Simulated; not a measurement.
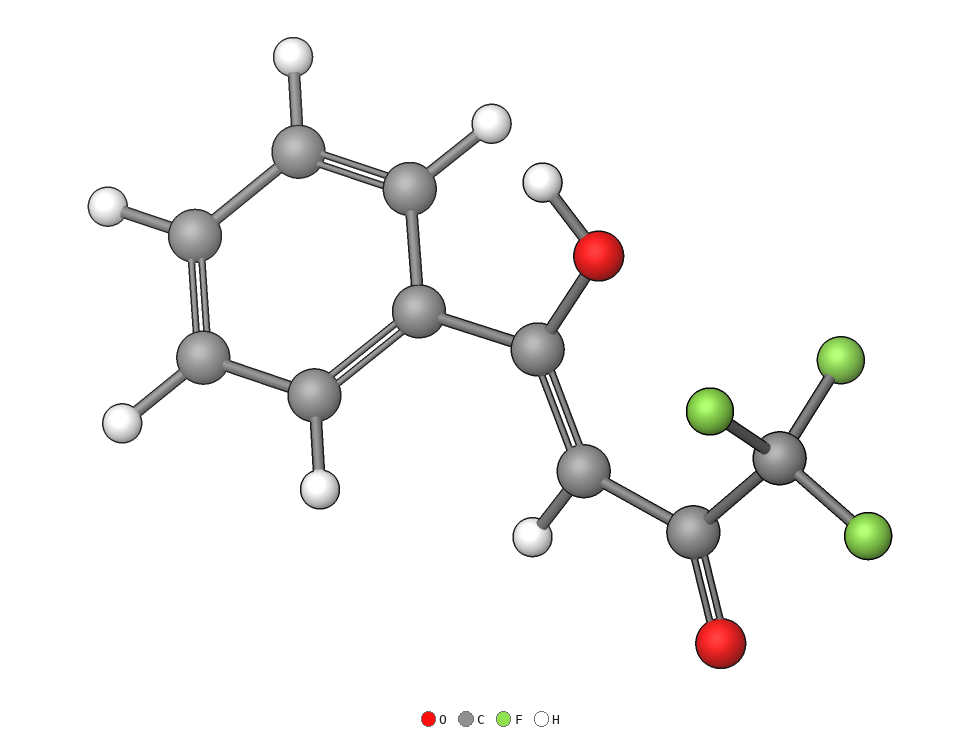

Starting geometry of the run.

The calculation was set up as follows.

```yaml
crystal:
  periodic: [false, false, false]
  atoms:
    - {symbol: O, position_ang: [-2.757607, -2.439874, 1.570714]}
    - {symbol: C, position_ang: [-1.647706, -1.967894, 1.651104]}
    - {symbol: C, position_ang: [-1.142281, -1.048790, 0.650156]}
    - {symbol: C, position_ang: [0.055033, -0.436156, 0.516761]}
    - {symbol: O, position_ang: [1.080631, -0.690080, 1.335435]}
    - {symbol: C, position_ang: [0.313513, 0.519562, -0.573397]}
    - {symbol: C, position_ang: [-0.676417, 1.399404, -1.007833]}
    - {symbol: C, position_ang: [-0.413525, 2.298522, -2.025753]}
    - {symbol: C, position_ang: [0.838522, 2.330881, -2.624123]}
    - {symbol: C, position_ang: [1.829323, 1.459322, -2.198929]}
    - {symbol: C, position_ang: [1.571341, 0.561382, -1.176657]}
    - {symbol: C, position_ang: [-0.795671, -2.373897, 2.883342]}
    - {symbol: F, position_ang: [-1.496767, -3.151987, 3.693316]}
    - {symbol: F, position_ang: [-0.412856, -1.300006, 3.583650]}
    - {symbol: F, position_ang: [0.296799, -3.050185, 2.514793]}
    - {symbol: H, position_ang: [-1.874135, -0.851327, -0.121841]}
    - {symbol: H, position_ang: [1.768379, -0.029289, 1.201490]}
    - {symbol: H, position_ang: [-1.645558, 1.391356, -0.523953]}
    - {symbol: H, position_ang: [-1.187356, 2.985046, -2.348232]}
    - {symbol: H, position_ang: [1.041410, 3.036113, -3.421430]}
    - {symbol: H, position_ang: [2.804529, 1.471030, -2.671046]}
    - {symbol: H, position_ang: [2.340999, -0.143432, -0.878965]}
basis:
  gaussian: {orbitals: def2-SVP}
hamiltonian: {xc: {name: r2SCAN}}
md: {timestep: 1 fs, n_steps: 30, ensemble: nvt_nose_hoover, temperature: 1000, initial_velocities: maxwell_boltzmann, seed: 83}
```

It was started with:

```sh
dft run in.yaml --threads 11 --pin off --events-out ev --progress --plain --max-ram 120832MiB --backend cuda --devices 0, --max-vram 75GiB
```

Result (its end):

```
mean field -22698.97554715 eV, -834.1719654395 hartree, gradient 1.9e-5 eV, S^2 0.000000; 1 other end points of the search recorded, 0 dependent functions left out
the calculation of the forces begins
reference -22698.97555837 eV, -834.1719658519 hartree; 55, 55 occupied and 190, 190 virtual orbitals, 2716 factors
md step    30: t =    30.00 fs  T =   704.5 K  F+E_penalty+E_count = -22698.97554715 eV  E_kin = 1.821221 eV  conserved = -22697.20701827 eV  (56 SCF iters)
Total energy: -22698.97555837 eV, -834.1719658519 hartree
Atom 0 at    -2.657483    -2.613055     1.347144 Å, force    -0.351934     0.520109     0.802864 eV/Å
Atom 1 at    -1.734739    -1.920172     1.745394 Å, force     1.229559    -1.163157    -1.259702 eV/Å
Atom 2 at    -1.123181    -0.945402     0.817822 Å, force     1.233545     0.437055     0.073391 eV/Å
Atom 3 at     0.126656    -0.375208     0.587591 Å, force    -0.680042     0.698565    -0.328596 eV/Å
Atom 4 at     1.245162    -0.531051     1.312689 Å, force    -0.064318     0.473549     0.780293 eV/Å
Atom 5 at     0.374651     0.581905    -0.566710 Å, force    -1.638605    -0.422585     0.903935 eV/Å
Atom 6 at    -0.629821     1.475790    -1.001410 Å, force     0.000692    -1.670082     0.851497 eV/Å
Atom 7 at    -0.432144     2.310018    -2.040516 Å, force     0.358270     0.765281    -1.910088 eV/Å
Atom 8 at     0.793414     2.289299    -2.754022 Å, force    -0.305277     0.928905    -0.238978 eV/Å
Atom 9 at     1.835829     1.478636    -2.341280 Å, force    -1.454241    -0.993672     1.491533 eV/Å
Atom 10 at     1.578167     0.616013    -1.213348 Å, force     1.790451     1.340713    -1.812048 eV/Å
Atom 11 at    -0.913550    -2.391875     2.968001 Å, force     0.788922    -1.253734    -0.090960 eV/Å
Atom 12 at    -1.537781    -3.160615     3.858173 Å, force    -0.690438     0.187932    -0.351609 eV/Å
Atom 13 at    -0.355234    -1.403531     3.627604 Å, force     0.405756     1.009248     0.348754 eV/Å
Atom 14 at     0.100284    -3.181714     2.467184 Å, force    -0.517294     0.645813    -0.000795 eV/Å
Atom 15 at    -1.774682    -0.817677    -0.031148 Å, force    -0.519578     0.163683    -0.394083 eV/Å
Atom 16 at     1.687500     0.353990     1.275394 Å, force    -0.023924    -1.036475     0.038681 eV/Å
Atom 17 at    -1.609099     1.358071    -0.592527 Å, force    -0.853432     0.200135     0.659485 eV/Å
Atom 18 at    -1.288730     2.884341    -2.417919 Å, force     0.297849     0.199775     0.062555 eV/Å
Atom 19 at     0.891093     2.968059    -3.614967 Å, force     0.108094    -0.223941     0.078918 eV/Å
Atom 20 at     2.773169     1.389176    -2.868365 Å, force     0.433448     0.160128    -0.193224 eV/Å
Atom 21 at     2.436653     0.052729    -0.916369 Å, force     0.452501    -0.967245     0.488175 eV/Å
Dipole moment:     0.578326     1.081918    -0.636368 e Å
```

The calculation finished and met its thresholds.

The run behind this (22 atoms in its input) needed 26 s of wall time on one NVIDIA H100 GPU, with 11 threads of AMD EPYC 7R13. The host was shared, and the program was a development build.
